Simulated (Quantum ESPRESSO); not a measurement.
# Al2O3(0001), one Al layer on each face, stepped through the number of units, part 8 of 13

Aim: how the results for Al2O3(0001), one Al layer on each face change with the number of units.

Quantum ESPRESSO 7.5; plane-wave DFT, PBE, GBRV ultrasoft pseudopotentials.

So far. Step 11 (Electrostatic potential, 2 units): The slope in the vacuum is 0.100 eV/Å for an applied 0.10 V/Å, as it should be. Step 13 (Relaxation with pw.x, 3 units): The relaxation lowers the energy by 340 meV an atom.

## Step 17: Relaxation with pw.x, 4 units

System of this step: Al2O3(0001), one Al layer on each face, 4 units. The cell holds 20 atoms: 8 Al and 12 O. Cell: a = 4.815 Å, b = 4.815 Å, c = 24.292 Å, α = 90.0°, β = 90.0°, γ = 120.0°. It derives from Al2O3. Vacuum lies along c.

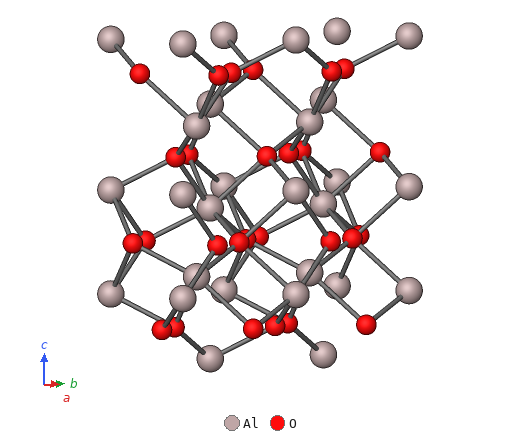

The cell of this step (aluminium light grey, oxygen red). Bonds to atoms that aren't drawn are left out. 1×2×1 cells are drawn. Some periodic images of atoms are drawn too.

Contents of m2.relax.in:

```
&control
  prefix = 'm2.relax'
  outdir = './out'
  pseudo_dir = './pseudo'
  nstep = 90
  forc_conv_thr = 6e-05
  calculation = 'relax'
  etot_conv_thr = 1e-07
/
&system
  ibrav = 0
  nat = 20
  ntyp = 2
  ecutwfc = 40
  ecutrho = 200
  occupations = 'fixed'
/
&electrons
  conv_thr = 1e-10
  mixing_beta = 0.4
  electron_maxstep = 120
/
&ions
/
ATOMIC_SPECIES
  Al  26.9815  al_pbe_v1.uspp.F.UPF
  O   15.9990  o_pbe_v1.2.uspp.F.UPF
CELL_PARAMETERS angstrom
  4.81477010500000 0.00000000000000 0.00000000000000
  -2.40738505250000 4.16971322504447 0.00000000000000
  0.00000000000000 0.00000000000000 24.29174505675239
ATOMIC_POSITIONS crystal
  Al  0.333333333300 0.666666666700 0.329803700837
  O   0.360666666700 0.333333333300 0.364780482657
  O   0.666666666700 0.027333333300 0.364780482657
  O   0.972666666700 0.639333333300 0.364780482657
  Al  0.000000000000 0.000000000000 0.399757264476
  Al  0.666666666700 0.333333333300 0.419950045733
  O   0.306000000000 0.000000000000 0.454926827552
  O   0.000000000000 0.306000000000 0.454926827552
  O   0.694000000000 0.694000000000 0.454926827552
  Al  0.333333333300 0.666666666700 0.489903609372
  Al  0.000000000000 0.000000000000 0.510096390628
  O   0.027333333300 0.666666666700 0.545073172448
  O   0.333333333300 0.360666666700 0.545073172448
  O   0.639333333300 0.972666666700 0.545073172448
  Al  0.666666666700 0.333333333300 0.580049954267
  Al  0.333333333300 0.666666666700 0.600242735524
  O   0.972666666700 0.333333333300 0.635219517343
  O   0.666666666700 0.639333333300 0.635219517343
  O   0.360666666700 0.027333333300 0.635219517343
  Al  0.000000000000 0.000000000000 0.670196299163
K_POINTS automatic
  6 6 1 0 0 0
```

The run is started by

```
> OMP_NUM_THREADS=1 mpirun -n 8 pw.x -nk 2 -in m2.relax.in > m2.relax.out
```

Output:

```text
[banner, memory and clock lines left out]
Program PWSCF v.7.5 starts
[...]
Message from routine setup:
[...]
number of electrons       =        96.00
     number of Kohn-Sham states=           48
     kinetic-energy cutoff     =      40.0000  Ry
     charge density cutoff     =     200.0000  Ry
[...]
number of k points=     8
[...]
Dense  grid:   157389 G-vectors     FFT dimensions: (  45,  45, 216)
[...]
negative rho (up, down):  4.247E-04 0.000E+00
     Starting wfcs are   80 randomized atomic wfcs
[...]
negative rho (up, down):  4.649E-04 0.000E+00
[...]
estimated scf accuracy    <       6.15506413 Ry
[...]
negative rho (up, down):  5.899E-04 0.000E+00
[...]
estimated scf accuracy    <       0.28689110 Ry
[...]
negative rho (up, down):  6.478E-04 0.000E+00
[...]
estimated scf accuracy    <       0.35576531 Ry
[...]
negative rho (up, down):  6.697E-04 0.000E+00
[...]
estimated scf accuracy    <       0.10062750 Ry
[...]
negative rho (up, down):  7.464E-04 0.000E+00
[...]
estimated scf accuracy    <       0.11527574 Ry
[...]
negative rho (up, down):  7.952E-04 0.000E+00
[...]
estimated scf accuracy    <       0.00850901 Ry
[...]
negative rho (up, down):  8.346E-04 0.000E+00
[...]
estimated scf accuracy    <       0.00145332 Ry
[...]
negative rho (up, down):  8.690E-04 0.000E+00
[...]
estimated scf accuracy    <       0.00007366 Ry
[...]
negative rho (up, down):  8.727E-04 0.000E+00
[...]
estimated scf accuracy    <       0.00004030 Ry
[...]
negative rho (up, down):  8.782E-04 0.000E+00
[...]
estimated scf accuracy    <       0.00000732 Ry
[...]
negative rho (up, down):  8.813E-04 0.000E+00
[...]
estimated scf accuracy    <       0.00000294 Ry
[...]
negative rho (up, down):  8.826E-04 0.000E+00
[...]
estimated scf accuracy    <       0.00000066 Ry
[...]
negative rho (up, down):  8.832E-04 0.000E+00
[...]
estimated scf accuracy    <       0.00000004 Ry
[...]
negative rho (up, down):  8.836E-04 0.000E+00
[...]
estimated scf accuracy    <       0.00000006 Ry
[...]
negative rho (up, down):  8.838E-04 0.000E+00
[...]
estimated scf accuracy    <          2.3E-10 Ry
[...]
negative rho (up, down):  8.840E-04 0.000E+00
[...]
estimated scf accuracy    <          5.6E-09 Ry
[...]
negative rho (up, down):  8.842E-04 0.000E+00
[...]
highest occupied level (ev):     0.7349
!    total energy              =    -443.23545133 Ry
     estimated scf accuracy    <          5.6E-11 Ry
[...]
one-electron contribution =   -5185.94136699 Ry
     hartree contribution      =    2637.60851904 Ry
     xc contribution           =    -123.61959402 Ry
     ewald contribution        =    2228.71699063 Ry
     convergence has been achieved in  17 iterations
     negative rho (up, down):  8.842E-04 0.000E+00
[...]
Total force =     0.446396     Total SCF correction =     0.000017
[...]
negative rho (up, down):  2.360E-03 0.000E+00
[...]
negative rho (up, down):  1.454E-03 0.000E+00
[...]
estimated scf accuracy    <       0.02149343 Ry
[...]
negative rho (up, down):  1.006E-03 0.000E+00
[...]
estimated scf accuracy    <       0.00231961 Ry
[...]
negative rho (up, down):  9.428E-04 0.000E+00
[...]
estimated scf accuracy    <       0.00036131 Ry
[...]
negative rho (up, down):  9.370E-04 0.000E+00
[...]
estimated scf accuracy    <       0.00004908 Ry
[...]
negative rho (up, down):  9.324E-04 0.000E+00
[...]
estimated scf accuracy    <       0.00001262 Ry
[...]
negative rho (up, down):  9.320E-04 0.000E+00
[...]
estimated scf accuracy    <       0.00000238 Ry
[...]
negative rho (up, down):  9.329E-04 0.000E+00
[...]
estimated scf accuracy    <       0.00000062 Ry
[...]
negative rho (up, down):  9.342E-04 0.000E+00
[...]
estimated scf accuracy    <       0.00000005 Ry
[...]
negative rho (up, down):  9.350E-04 0.000E+00
[...]
estimated scf accuracy    <       0.00000004 Ry
[...]
negative rho (up, down):  9.355E-04 0.000E+00
[...]
estimated scf accuracy    <          1.1E-09 Ry
[...]
negative rho (up, down):  9.358E-04 0.000E+00
[...]
estimated scf accuracy    <          1.1E-09 Ry
[...]
negative rho (up, down):  9.363E-04 0.000E+00
[...]
highest occupied level (ev):     0.2938
!    total energy              =    -443.40006994 Ry
     estimated scf accuracy    <          3.0E-11 Ry
[...]
one-electron contribution =   -5178.23875564 Ry
     hartree contribution      =    2633.31630148 Ry
     xc contribution           =    -123.89164915 Ry
     ewald contribution        =    2225.41403337 Ry
     convergence has been achieved in  12 iterations
     negative rho (up, down):  9.363E-04 0.000E+00
[...]
Total force =     0.290571     Total SCF correction =     0.000013
[...]
negative rho (up, down):  3.294E-03 0.000E+00
[...]
negative rho (up, down):  1.722E-03 0.000E+00
[...]
estimated scf accuracy    <       0.01769372 Ry
[...]
negative rho (up, down):  1.247E-03 0.000E+00
[...]
estimated scf accuracy    <       0.00215200 Ry
[...]
negative rho (up, down):  1.083E-03 0.000E+00
[...]
estimated scf accuracy    <       0.00048153 Ry
[...]
negative rho (up, down):  1.058E-03 0.000E+00
[...]
estimated scf accuracy    <       0.00007166 Ry
[...]
negative rho (up, down):  1.049E-03 0.000E+00
[...]
estimated scf accuracy    <       0.00000988 Ry
[...]
negative rho (up, down):  1.046E-03 0.000E+00
[...]
estimated scf accuracy    <       0.00000090 Ry
[...]
negative rho (up, down):  1.047E-03 0.000E+00
[...]
estimated scf accuracy    <       0.00000038 Ry
[...]
negative rho (up, down):  1.048E-03 0.000E+00
[...]
estimated scf accuracy    <       0.00000010 Ry
[...]
negative rho (up, down):  1.048E-03 0.000E+00
[...]
estimated scf accuracy    <          3.5E-09 Ry
[...]
negative rho (up, down):  1.049E-03 0.000E+00
[...]
estimated scf accuracy    <          9.6E-10 Ry
[...]
negative rho (up, down):  1.049E-03 0.000E+00
[...]
highest occupied level (ev):    -0.2712
!    total energy              =    -443.49541269 Ry
     estimated scf accuracy    <          3.9E-11 Ry
[...]
one-electron contribution =   -5172.85044089 Ry
     hartree contribution      =    2629.39795830 Ry
     xc contribution           =    -124.16564113 Ry
     ewald contribution        =    2224.12271104 Ry
     convergence has been achieved in  11 iterations
[...]
estimated scf accuracy    <       0.00000001 Ry
[...]
negative rho (up, down):  1.126E-03 0.000E+00
[...]
estimated scf accuracy    <          1.1E-09 Ry
[...]
negative rho (up, down):  1.126E-03 0.000E+00
[...]
highest occupied level (ev):    -1.2331
!    total energy              =    -443.57858694 Ry
     estimated scf accuracy    <          2.0E-11 Ry
[...]
one-electron contribution =   -5184.13111653 Ry
     hartree contribution      =    2631.83834238 Ry
     xc contribution           =    -124.39443654 Ry
     ewald contribution        =    2233.10862375 Ry
     convergence has been achieved in  12 iterations
     negative rho (up, down):  1.126E-03 0.000E+00
[...]
Total force =     0.073291     Total SCF correction =     0.000010
[...]
negative rho (up, down):  2.453E-03 0.000E+00
[...]
negative rho (up, down):  1.567E-03 0.000E+00
[...]
estimated scf accuracy    <       0.00304131 Ry
[...]
negative rho (up, down):  1.269E-03 0.000E+00
[...]
estimated scf accuracy    <       0.00053905 Ry
[...]
negative rho (up, down):  1.189E-03 0.000E+00
[...]
estimated scf accuracy    <       0.00007566 Ry
[...]
negative rho (up, down):  1.165E-03 0.000E+00
[...]
estimated scf accuracy    <       0.00001362 Ry
[...]
negative rho (up, down):  1.160E-03 0.000E+00
[...]
estimated scf accuracy    <       0.00000149 Ry
[...]
negative rho (up, down):  1.160E-03 0.000E+00
[...]
estimated scf accuracy    <       0.00000023 Ry
[...]
negative rho (up, down):  1.160E-03 0.000E+00
[...]
estimated scf accuracy    <       0.00000001 Ry
[...]
negative rho (up, down):  1.160E-03 0.000E+00
[...]
estimated scf accuracy    <          2.9E-09 Ry
[...]
negative rho (up, down):  1.161E-03 0.000E+00
[...]
estimated scf accuracy    <          2.4E-10 Ry
[...]
negative rho (up, down):  1.161E-03 0.000E+00
[...]
highest occupied level (ev):    -1.4594
!    total energy              =    -443.58502792 Ry
     estimated scf accuracy    <          7.9E-11 Ry
[...]
one-electron contribution =   -5194.38124492 Ry
     hartree contribution      =    2636.30086132 Ry
     xc contribution           =    -124.40580625 Ry
     ewald contribution        =    2238.90116193 Ry
     convergence has been achieved in  10 iterations
     negative rho (up, down):  1.161E-03 0.000E+00
[...]
Total force =     0.052553     Total SCF correction =     0.000031
[...]
negative rho (up, down):  1.433E-03 0.000E+00
[...]
negative rho (up, down):  1.265E-03 0.000E+00
[...]
estimated scf accuracy    <       0.00192802 Ry
[...]
negative rho (up, down):  1.207E-03 0.000E+00
[...]
estimated scf accuracy    <       0.00031702 Ry
[...]
negative rho (up, down):  1.189E-03 0.000E+00
[...]
estimated scf accuracy    <       0.00002254 Ry
[...]
negative rho (up, down):  1.181E-03 0.000E+00
[...]
estimated scf accuracy    <       0.00000325 Ry
[...]
negative rho (up, down):  1.179E-03 0.000E+00
[...]
estimated scf accuracy    <       0.00000035 Ry
[...]
negative rho (up, down):  1.179E-03 0.000E+00
[...]
estimated scf accuracy    <       0.00000005 Ry
[...]
negative rho (up, down):  1.179E-03 0.000E+00
[...]
estimated scf accuracy    <       0.00000002 Ry
[...]
negative rho (up, down):  1.179E-03 0.000E+00
[...]
estimated scf accuracy    <          1.3E-09 Ry
[...]
negative rho (up, down):  1.180E-03 0.000E+00
[...]
estimated scf accuracy    <          1.1E-10 Ry
[...]
negative rho (up, down):  1.180E-03 0.000E+00
[...]
highest occupied level (ev):    -1.5260
!    total energy              =    -443.58866294 Ry
     estimated scf accuracy    <          2.7E-11 Ry
[...]
one-electron contribution =   -5210.70327439 Ry
     hartree contribution      =    2644.25144028 Ry
     xc contribution           =    -124.43489481 Ry
     ewald contribution        =    2247.29806597 Ry
     convergence has been achieved in  10 iterations
     negative rho (up, down):  1.180E-03 0.000E+00
[...]
Total force =     0.033885     Total SCF correction =     0.000018
[...]
negative rho (up, down):  1.211E-03 0.000E+00
[...]
negative rho (up, down):  1.197E-03 0.000E+00
[...]
estimated scf accuracy    <       0.00087472 Ry
[...]
negative rho (up, down):  1.187E-03 0.000E+00
[...]
estimated scf accuracy    <       0.00010164 Ry
[...]
negative rho (up, down):  1.183E-03 0.000E+00
[...]
estimated scf accuracy    <       0.00000880 Ry
[...]
negative rho (up, down):  1.181E-03 0.000E+00
[...]
estimated scf accuracy    <       0.00000145 Ry
[...]
negative rho (up, down):  1.180E-03 0.000E+00
[...]
estimated scf accuracy    <       0.00000014 Ry
[...]
negative rho (up, down):  1.180E-03 0.000E+00
[...]
estimated scf accuracy    <       0.00000001 Ry
[...]
negative rho (up, down):  1.180E-03 0.000E+00
[...]
estimated scf accuracy    <          2.4E-09 Ry
[...]
negative rho (up, down):  1.180E-03 0.000E+00
[...]
estimated scf accuracy    <          1.4E-10 Ry
[...]
negative rho (up, down):  1.180E-03 0.000E+00
[...]
estimated scf accuracy    <       0.00000037 Ry
[...]
negative rho (up, down):  1.169E-03 0.000E+00
[...]
estimated scf accuracy    <       0.00000011 Ry
[...]
negative rho (up, down):  1.169E-03 0.000E+00
[...]
estimated scf accuracy    <       0.00000001 Ry
[...]
negative rho (up, down):  1.169E-03 0.000E+00
[...]
estimated scf accuracy    <          3.6E-10 Ry
[...]
negative rho (up, down):  1.170E-03 0.000E+00
[...]
estimated scf accuracy    <          2.2E-10 Ry
[...]
negative rho (up, down):  1.170E-03 0.000E+00
[...]
estimated scf accuracy    <          1.2E-10 Ry
[...]
negative rho (up, down):  1.170E-03 0.000E+00
[...]
highest occupied level (ev):    -1.6167
!    total energy              =    -443.59322855 Ry
     estimated scf accuracy    <          5.0E-13 Ry
[...]
one-electron contribution =   -5297.15436224 Ry
     hartree contribution      =    2687.30427494 Ry
     xc contribution           =    -124.62737292 Ry
     ewald contribution        =    2290.88423166 Ry
     convergence has been achieved in  11 iterations
     negative rho (up, down):  1.170E-03 0.000E+00
[...]
Total force =     0.012781     Total SCF correction =     0.000003
[...]
negative rho (up, down):  1.194E-03 0.000E+00
[...]
negative rho (up, down):  1.183E-03 0.000E+00
[...]
estimated scf accuracy    <       0.00009629 Ry
[...]
negative rho (up, down):  1.174E-03 0.000E+00
[...]
estimated scf accuracy    <       0.00002106 Ry
[...]
negative rho (up, down):  1.172E-03 0.000E+00
[...]
estimated scf accuracy    <       0.00000184 Ry
[...]
negative rho (up, down):  1.169E-03 0.000E+00
[...]
estimated scf accuracy    <       0.00000052 Ry
[...]
negative rho (up, down):  1.169E-03 0.000E+00
[...]
estimated scf accuracy    <       0.00000015 Ry
[...]
negative rho (up, down):  1.169E-03 0.000E+00
[...]
estimated scf accuracy    <       0.00000001 Ry
[...]
negative rho (up, down):  1.169E-03 0.000E+00
[...]
estimated scf accuracy    <          1.4E-09 Ry
[...]
negative rho (up, down):  1.169E-03 0.000E+00
[...]
estimated scf accuracy    <          4.3E-10 Ry
[...]
negative rho (up, down):  1.169E-03 0.000E+00
[...]
estimated scf accuracy    <          5.9E-11 Ry
[...]
negative rho (up, down):  1.169E-03 0.000E+00
[...]
highest occupied level (ev):    -1.6330
!    total energy              =    -443.59342233 Ry
     estimated scf accuracy    <          8.8E-13 Ry
[...]
one-electron contribution =   -5302.86978732 Ry
     hartree contribution      =    2690.11678822 Ry
     xc contribution           =    -124.63016104 Ry
     ewald contribution        =    2293.78973781 Ry
     convergence has been achieved in  10 iterations
     negative rho (up, down):  1.169E-03 0.000E+00
[...]
```

Run time: 15 min. Hardware: 8 MPI ranks of Arm Neoverse N1, shared host; peak memory 1 GiB; 1.9 h of CPU time.

Relaxation path:

```
step  energy less that of the first step (eV)  largest force (eV/Å)
   1                                   0.0000                6.6413
   2                                  -2.2398                4.6735
   3                                  -3.5370                2.3324
   4                                  -4.2991                1.1668
   5                                  -4.6686                0.5855
   6                                  -4.7562                0.4379
   7                                  -4.8057                0.3108
   8                                  -4.8256                0.2304
   9                                  -4.8395                0.2502
  10                                  -4.8522                0.2031
  11                                  -4.8619                0.1402
  12                                  -4.8678                0.0965
  13                                  -4.8704                0.0585
  14                                  -4.8712                0.0224
  15                                  -4.8713                0.0063
  16                                  -4.8713                0.0054
  17                                  -4.8713                0.0040
  18                                  -4.8713                0.0025
  19                                  -4.8713                0.0016
  20                                  -4.8713                0.0009
```

The atoms that moved most (Å):

```csv
atom,dx,dy,dz,length
Al20,0.000,0.000,-0.754,0.754
Al1,0.000,0.000,0.754,0.754
Al6,0.000,0.000,-0.182,0.182
Al15,0.000,0.000,0.182,0.182
O4,-0.033,0.070,0.000,0.078
O19,0.033,-0.070,0.000,0.078
O2,-0.044,-0.064,0.000,0.078
O17,0.044,0.064,0.000,0.078
```

The relaxed structure:

```cif
data_structure
_symmetry_space_group_name_H-M 'P 1'
_symmetry_Int_Tables_number 1
_cell_length_a 4.8148
_cell_length_b 4.8148
_cell_length_c 24.2917
_cell_angle_alpha 90.000
_cell_angle_beta 90.000
_cell_angle_gamma 120.000
_cell_volume 487.69
loop_
_atom_site_label
_atom_site_type_symbol
_atom_site_fract_x
_atom_site_fract_y
_atom_site_fract_z
_atom_site_occupancy
Al1 Al 0.33333 0.66667 0.36085 1
O2 O 0.34378 0.31804 0.36477 1
O3 O 0.68196 0.02575 0.36477 1
O4 O 0.97425 0.65622 0.36477 1
Al5 Al 0.00000 0.00000 0.40056 1
Al6 Al 0.66667 0.33333 0.41246 1
O7 O 0.31028 0.99749 0.45416 1
O8 O 0.00251 0.31279 0.45416 1
O9 O 0.68721 0.68972 0.45416 1
Al10 Al 0.33333 0.66667 0.49152 1
Al11 Al 0.00000 0.00000 0.50848 1
O12 O 0.02306 0.66918 0.54584 1
O13 O 0.33082 0.35388 0.54584 1
O14 O 0.64612 0.97694 0.54584 1
Al15 Al 0.66667 0.33333 0.58754 1
Al16 Al 0.33333 0.66667 0.59944 1
O17 O 0.98955 0.34863 0.63523 1
O18 O 0.65137 0.64092 0.63523 1
O19 O 0.35908 0.01045 0.63523 1
Al20 Al 0.00000 0.00000 0.63915 1
```

The relaxation lowers the energy by 244 meV an atom.

Read from the output:

```
free energy                    : -6035.3968 eV
valence top, on the run's zero : -1.617 eV
```

(Continued in part 9 of 13.)

[Logs are printed without paths, hosts, clocks, repeated set-up lines and the standing remarks that a program may print on its own settings, such as how far it seeks lower states.]

[Hosts, paths, dates, database ids (printed as entryN), source tags and the programs' standing remarks are cut or masked in the printed files.]

[Maps of the electrostatic potential energy from the unnamed code leave out the sawtooth potential of an applied field or a dipole correction, so their vacuum need not be flat; planar profiles and work functions include it.]
